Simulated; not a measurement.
## Single-point calculation, with input and output: Pt3Au

Pt3Au (defect cell, 4 atoms in the cell), computed with DFT, PBEsol, all-electron LAPW, scalar-relativistic, no spin polarisation.

It belongs to a series of runs on one base structure; here: atom 1 (Pt) replaced by Au, LAPW. Figures and captions count atoms from 1; the log counts them from 0 in places.

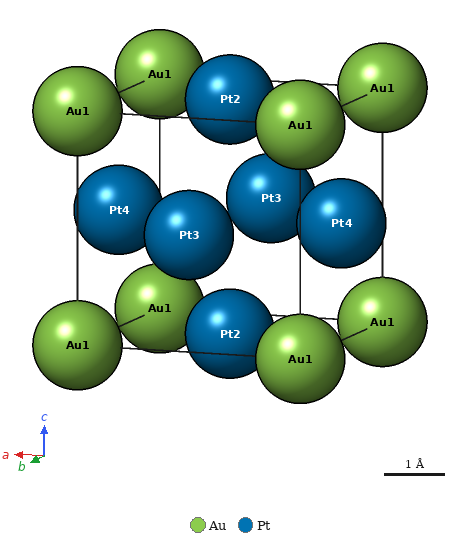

The structure (spheres-only view of the cell of the calculation, seen at an oblique angle; atoms are numbered from 1 in the order of the input).

**The input**
```yaml
crystal:
  lattice:
    - [3.9715481022, 0.0, 0.0]
    - [0.0, 3.9715481022, 0.0]
    - [0.0, 0.0, 3.9715481022]
  atoms:
    - { symbol: Au, position: [0.0, 0.0, 0.0] }
    - { symbol: Pt, position: [0.5, 0.5, 0.0] }
    - { symbol: Pt, position: [0.5, 0.0, 0.5] }
    - { symbol: Pt, position: [0.0, 0.5, 0.5] }
kpoints:
  mp_grid: { grid: [7, 7, 7] }
scf:
  occupations: { method: fermi_dirac, width: 0.0816 }
hamiltonian:
  xc: pbesol
  pseudopotentials: { kind: all_electron, lapw: { basis_error: 0.001 } }
output:
  forces: true
  stress: true
  eigenvalues: true
```

Hardware: 1 thread of Intel Xeon (Granite Rapids), 64 GiB of memory available, shared host.

Launch command:
```bash
dft run input.yaml --threads 1 --pin off --max-ram 2560MiB --backend cpu --events-out ev --progress --plain --runs-dir out
```

**Output**
```
LAPW: plane waves up to 8.310 Å⁻¹, error target 1.0e-3 eV per atom; small_component_spin mean_spin; Pt in spheres of 1.402 Å, 42 of its electrons in bands, Dirac shells []; Au in spheres of 1.406 Å, 43 of its electrons in bands, Dirac shells [] (how accurate: hamiltonian.pseudopotentials.lapw.basis_error, Limitations)
Engine: dft, x86_64-unknown-linux-gnu
Pseudopotentials: kind: all_electron
Pseudopotential: Au, LAPW, valence charge 43, lapw/all_electron/scalar/gaussian/Au, Koelling and Harmon's equation, gaussian nucleus
Pseudopotential: Pt, LAPW, valence charge 42, lapw/all_electron/scalar/gaussian/Pt, Koelling and Harmon's equation, gaussian nucleus
Functional definition: PBEsol
  exchange = pbesol_x
  correlation = pbesol_c
Crystal: 4 atoms, lattice volume = 62.644 Å³
Basis set: ecut = 263.10348228606716 eV, 619 PW (Γ), exchange–correlation at level 2
Bands: 102, of which v1, the nominal top of the filled ones, is band 85 counted from 1 (84 counted from 0)
Symmetry: 48 space group operations
Space group: Pm-3m (ITA 221), of the structure as read, at distance tolerance 4.0e-5 Å
k-points: 20 of 343
Non-local potential: Au, projectors of the file, none
Non-local potential: Pt, projectors of the file, none
Initial density: superposition of atomic densities (chi_scale 0.1, normalization cell, long waves kept (reshape's long-wave potential 0.00 eV rms))
Initial wavefunctions: plane waves of lowest kinetic energy (no species holds an atomic orbital)
Functional: x = pbesol(κ = 0.804, μ = 0.12345679012345678), c = pbesol(β = 0.046)
iter 1 solved again at ethr=2.99e-4 eV; its pass at ethr=1.00e-1 eV (dr2=5.06e-1 eV) is discarded
SCF iter   1: F=—  HF=-2019538.462255 eV  |F-HF|=—  |Δ(HF+E_count)|=         —  Δρ=3.17e-2  dr2=5.06e-1  ethr=2.99e-4  ⟨swp⟩=3.0  Hψ=12471  notcnv=0
preconditioner: auto → LDOS  [metal: Δε(μ)=0.007 eV  Ē_g=14.726 eV  σ=0.082 eV  W_gap=0.02  n_scr=32 (ndim 8)  ℏωp=30.0 eV  f_vac=0.015  D(μ)=4.46/eV (n_scr^D=56)  β→1.0]
SCF iter   2: F=—  HF=-2019538.840730 eV  |F-HF|=—  |Δ(HF+E_count)|=   3.78e-1  Δρ=1.77e-2  dr2=2.06e-1  ethr=2.99e-4  ⟨swp⟩=3.0  Hψ=6361  notcnv=0
preconditioner: auto → Kerker (q_TF=auto, 3.219 Å⁻¹)  [metal: Δε(μ)=0.007 eV  Ē_g=15.467 eV  σ=0.082 eV  W_gap=0.02  n_scr=32 (ndim 8)  ℏωp=30.0 eV  f_vac=0.000  D(μ)=3.71/eV (n_scr^D=32)  β→0.5]
iter 3 solved again at ethr=6.65e-6 eV; its pass at ethr=1.22e-4 eV (dr2=1.12e-2 eV) is discarded
SCF iter   3: F=—  HF=-2019536.991098 eV  |F-HF|=—  |Δ(HF+E_count)|=    1.85e0  Δρ=5.84e-3  dr2=1.12e-2  ethr=6.65e-6  ⟨swp⟩=2.0  Hψ=10377  notcnv=0
SCF iter   4: F=—  HF=-2019536.976630 eV  |F-HF|=—  |Δ(HF+E_count)|=         —  Δρ=5.67e-3  dr2=3.18e-2  ethr=6.65e-6  ⟨swp⟩=2.0  Hψ=5931  notcnv=0
the basis was enlarged: its passes take 898.4 KiB over the memory plan, 1 of 1 planned eigensolver slots
SCF iter   5: F=—  HF=-2019536.970922 eV  |F-HF|=—  |Δ(HF+E_count)|=   5.71e-3  Δρ=3.27e-3  dr2=1.17e-2  ethr=6.65e-6  ⟨swp⟩=2.0  Hψ=5570  notcnv=0
SCF iter   6: F=—  HF=-2019536.969500 eV  |F-HF|=—  |Δ(HF+E_count)|=   1.42e-3  Δρ=1.47e-3  dr2=3.16e-3  ethr=6.65e-6  ⟨swp⟩=2.0  Hψ=5533  notcnv=0
SCF iter   7: F=—  HF=-2019536.969083 eV  |F-HF|=—  |Δ(HF+E_count)|=   4.17e-4  Δρ=3.27e-4  dr2=9.85e-5  ethr=1.87e-6  ⟨swp⟩=2.0  Hψ=5931  notcnv=0
SCF iter   8: F=—  HF=-2019536.969077 eV  |F-HF|=—  |Δ(HF+E_count)|=   6.51e-6  Δρ=1.27e-4  dr2=1.70e-5  ethr=5.83e-8  ⟨swp⟩=2.0  Hψ=5931  notcnv=0
SCF iter   9: F=—  HF=-2019536.969075 eV  |F-HF|=—  |Δ(HF+E_count)|=   1.84e-6  Δρ=7.28e-5  dr2=7.34e-6  ethr=1.01e-8  ⟨swp⟩=2.0  Hψ=5931  notcnv=0
SCF iter  10: F=—  HF=-2019536.969072 eV  |F-HF|=—  |Δ(HF+E_count)|=   2.95e-6  Δρ=3.08e-5  dr2=7.95e-7  ethr=4.34e-9  ⟨swp⟩=2.0  Hψ=5931  notcnv=0
SCF iter  11: F=—  HF=-2019536.969072 eV  |F-HF|=—  |Δ(HF+E_count)|=   1.11e-7  Δρ=1.07e-5  dr2=6.14e-8  ethr=4.71e-10  ⟨swp⟩=2.0  Hψ=5931  notcnv=0
SCF iter  12: F=-2019536.969072 eV  HF=-2019536.969072 eV  |F-HF|=9.36e-8  |Δ(HF+E_count)|=   1.02e-8  Δρ=7.37e-6  dr2=4.54e-8  ethr=3.63e-11  ⟨swp⟩=2.0  Hψ=5931  notcnv=0
SCF 1 converged in 12 iterations: F = -2019536.969072 eV  dr2 = 4.54e-8
```

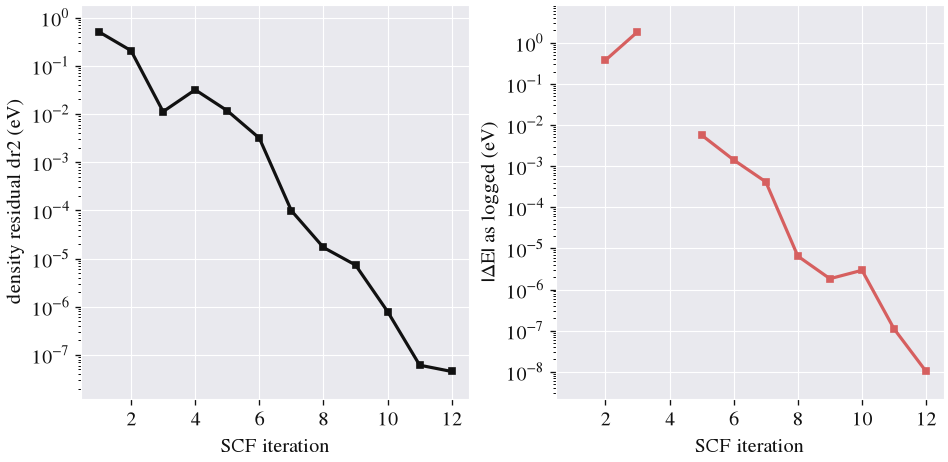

Convergence of the self-consistent field: density residual dr2 and size of the energy change against the SCF iteration. The residual comes down, with one marked jump up, by a factor of about 3, at step 4.

```
SCF converged after 12 iterations
Free energy (F): -2019536.969072 eV
Harris-Foulkes:  -2019536.969072 eV  (|F-HF|=9.36e-8)
Internal energy: -2019536.893184 eV  (E = F + TS)
E sigma→0 (E₀):  -2019536.931128 eV
Entropy (-TS):   -0.075888 eV (-18.972 meV/atom)
Fermi energy:    27.338424 eV
--- Per-component energies (eV) ---
  E_band       = -13825.449907
  E_kinetic    = 2295331.110963
  E_xc         = -38431.878388
  E_electrostatic = -4276436.125760  (all electrons and nuclei)
  E_smearing   = -0.075888  (= −TS)
  E_closure    = 0.000000  (closes the sum)
  E_atoms      = -2019512.300409  (free atoms, spherical and without spin; not in F)
  Σ components = -2019536.969072   (vs F -2019536.969072, Δ=0.00e0)
  Basis errors (estimates in eV, not in F): energy 2.0e-4 per atom: plane waves 1.7e-4 (1.2e-4 summed), levels above the bands 1.2e-101, relativity 4.9e-8, radial functions 3.2e-5, core shells 7.1e-8; eigenvalues (radial functions only) 9.5e-7; not estimated: angular momenta, meshes, grids; target (lapw.basis_error) 1.0e-3; muffin-tin radii Pt 1.402 Å, Au 1.406 Å
--- Forces (eV/Å), atoms counted from 1 ---
  atom   1  Au    -0.00000000    -0.00000000    -0.00000000
  atom   2  Pt     0.00000000     0.00000000     0.00000000
  atom   3  Pt     0.00000000     0.00000000    -0.00000000
  atom   4  Pt     0.00000000     0.00000000    -0.00000000
  max |Σ_I F_I| component: 6.84e-30 eV/Å
--- Stress (GPa, compression-positive) ---
       -2.749266       0.000000       0.000000
        0.000000      -2.749266       0.000000
        0.000000       0.000000      -2.749266
  P = ⅓ Tr σ = -2.7493 GPa (-27.493 kbar)
--- Band table (eV; the first three rows and the last of 20) ---
  k-point 0: bands = ["-295.2697", "-295.2697", "-295.2697", "-295.2540", "-295.2540", "-275.4866", "-275.4866", "-275.4866", "-275.4866", "-275.4866", "-275.4866", "-275.4422", "-275.4422", "-275.4422", "-275.4354", "-275.4354", "-275.4354", "-275.4320", "-275.4320", "-275.4320", "-78.1907", "-70.8881", "-70.8605", "-70.8605", "-51.2411", "-51.2302", "-51.2302", "-51.2302", "-51.2214", "-51.2214", "-51.2214", "-39.4329", "-39.4313", "-39.4313", "-39.4294", "-39.4294", "-39.4294", "-39.4140", "-39.4140", "-39.4140", "-39.4134", "-39.4134", "-39.4134", "-39.3991", "-39.3991", "-39.3991", "-39.3708", "-39.3708", "-39.3708", "-39.3702", "-39.3702", "-39.3702", "-29.5861", "-29.5861", "-29.5861", "-25.2159", "-25.2159", "-25.2159", "-25.0187", "-25.0187", "-25.0187", "-24.9356", "-24.9356", "-24.9356", "17.3440", "20.3364", "20.3364", "20.6490", "20.8397", "20.8397", "20.8397", "23.4812", "23.4812", "23.4812", "25.3464", "25.3464", "26.9762", "26.9762", "27.1232", "27.1232", "27.1232", "27.4792", "27.9096", "27.9096", "27.9096", "28.9811", "28.9811", "28.9811", "35.1328", "35.6207", "35.6207", "38.2759", "38.2759", "38.2759", "38.5783", "38.5783", "38.5783", "42.0271", "46.6963", "46.6963", "46.6963", "46.6976"]
  k-point 1: bands = ["-295.2697", "-295.2697", "-295.2697", "-295.2540", "-295.2540", "-275.4866", "-275.4866", "-275.4866", "-275.4866", "-275.4866", "-275.4866", "-275.4422", "-275.4422", "-275.4422", "-275.4354", "-275.4354", "-275.4354", "-275.4320", "-275.4320", "-275.4320", "-78.1907", "-70.8869", "-70.8617", "-70.8605", "-51.2411", "-51.2302", "-51.2302", "-51.2302", "-51.2214", "-51.2214", "-51.2214", "-39.4329", "-39.4313", "-39.4313", "-39.4293", "-39.4293", "-39.4293", "-39.4140", "-39.4139", "-39.4139", "-39.4134", "-39.4134", "-39.4134", "-39.3991", "-39.3991", "-39.3991", "-39.3708", "-39.3708", "-39.3708", "-39.3703", "-39.3703", "-39.3702", "-29.5860", "-29.5859", "-29.5859", "-25.2087", "-25.2087", "-25.2033", "-25.0208", "-25.0208", "-25.0192", "-24.9503", "-24.9412", "-24.9412", "17.6068", "20.4590", "20.5100", "20.8150", "20.9401", "20.9952", "20.9952", "23.3271", "23.6014", "23.6014", "25.1525", "25.3998", "26.2200", "26.2200", "26.6882", "26.8571", "27.1188", "27.2734", "27.2921", "27.2921", "27.7524", "27.9102", "30.3488", "30.3488", "34.7862", "35.2471", "37.1367", "38.1499", "38.1499", "38.5497", "38.6183", "39.0490", "39.0490", "42.4168", "45.9607", "46.4345", "46.6985", "46.6985"]
  k-point 2: bands = ["-295.2697", "-295.2697", "-295.2697", "-295.2540", "-295.2540", "-275.4866", "-275.4866", "-275.4866", "-275.4866", "-275.4866", "-275.4866", "-275.4422", "-275.4422", "-275.4422", "-275.4354", "-275.4354", "-275.4354", "-275.4320", "-275.4320", "-275.4320", "-78.1906", "-70.8836", "-70.8649", "-70.8605", "-51.2411", "-51.2302", "-51.2302", "-51.2302", "-51.2214", "-51.2214", "-51.2214", "-39.4327", "-39.4315", "-39.4313", "-39.4293", "-39.4293", "-39.4293", "-39.4139", "-39.4139", "-39.4139", "-39.4135", "-39.4135", "-39.4135", "-39.3991", "-39.3991", "-39.3991", "-39.3708", "-39.3707", "-39.3707", "-39.3703", "-39.3703", "-39.3703", "-29.5856", "-29.5853", "-29.5853", "-25.1908", "-25.1908", "-25.1678", "-25.0275", "-25.0275", "-25.0204", "-24.9907", "-24.9539", "-24.9539", "18.3599", "20.6609", "20.9605", "21.2250", "21.3053", "21.4539", "21.4539", "22.9239", "23.8973", "23.8973", "24.5868", "24.8412", "24.8412", "25.5347", "25.6622", "26.1111", "26.3938", "26.4900", "26.4900", "26.9125", "27.1101", "27.9116", "32.2997", "32.2997", "34.0356", "34.6240", "37.3598", "37.3598", "38.6225", "38.8176", "40.5147", "40.6229", "40.6229", "43.4983", "45.0172", "45.8517", "46.3558", "46.3558"]
  k-point 19: bands = ["-295.2697", "-295.2697", "-295.2697", "-295.2540", "-295.2540", "-275.4866", "-275.4866", "-275.4866", "-275.4866", "-275.4866", "-275.4866", "-275.4422", "-275.4422", "-275.4422", "-275.4354", "-275.4354", "-275.4354", "-275.4320", "-275.4320", "-275.4320", "-78.1906", "-70.8705", "-70.8692", "-70.8692", "-51.2411", "-51.2302", "-51.2302", "-51.2302", "-51.2214", "-51.2214", "-51.2214", "-39.4319", "-39.4318", "-39.4318", "-39.4303", "-39.4303", "-39.4273", "-39.4149", "-39.4149", "-39.4149", "-39.4125", "-39.4125", "-39.4125", "-39.4001", "-39.3986", "-39.3986", "-39.3709", "-39.3708", "-39.3708", "-39.3702", "-39.3702", "-39.3702", "-29.5884", "-29.5884", "-29.5879", "-25.3223", "-25.1501", "-25.1482", "-25.1482", "-24.9868", "-24.9868", "-24.9280", "-24.9280", "-24.9271", "20.1611", "20.2940", "20.2940", "20.3806", "22.8803", "22.8803", "23.2720", "23.4800", "23.4800", "23.7603", "23.7603", "23.9318", "25.4919", "25.6832", "25.6832", "26.0099", "26.8232", "26.8232", "27.0325", "27.0325", "27.5049", "28.1019", "28.3064", "28.3064", "32.5133", "32.7593", "32.7593", "33.7775", "41.7613", "41.8180", "41.8180", "41.8469", "45.2423", "45.3992", "45.3992", "45.6166", "45.6166", "45.7435"]
```

**Results in brief**

- outcome: converged
- electrons in bands (core shells apart): 169
- free energy: −2019536.9691 eV
- Fermi energy: 27.338 eV
- pressure: −2.75 GPa
- largest force (length of the vector): under 0.001 eV/Å
- wall time: 29 s
- peak memory: 0.59 GiB

**Notes**

Spin–orbit coupling is left out, which matters for Au and Pt.
